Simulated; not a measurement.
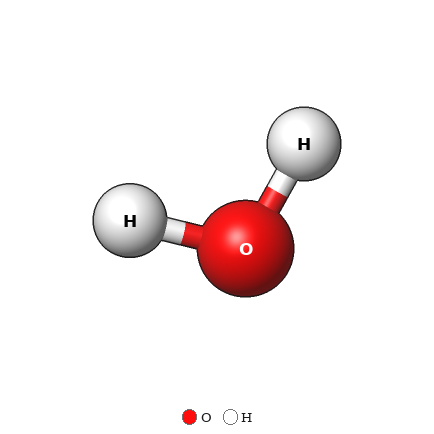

The computed structure is the end point of a PBE0-D4/def2-TZVP optimisation. Method: RKS PBE0-D4/def2-TZVPP.

Question: What is the LUMO energy (Kohn–Sham orbital)?

Answer: 0.85 eV.

Question: What is the HOMO energy (Kohn–Sham orbital)?

Answer: −8.90 eV.

Timing: a run of the PBE0-D4/def2-TZVPP calculation behind this (3 atoms in its input) took 0.25 s of wall time on 4 threads of Arm Neoverse V1. The host was shared, and the program was a development build.
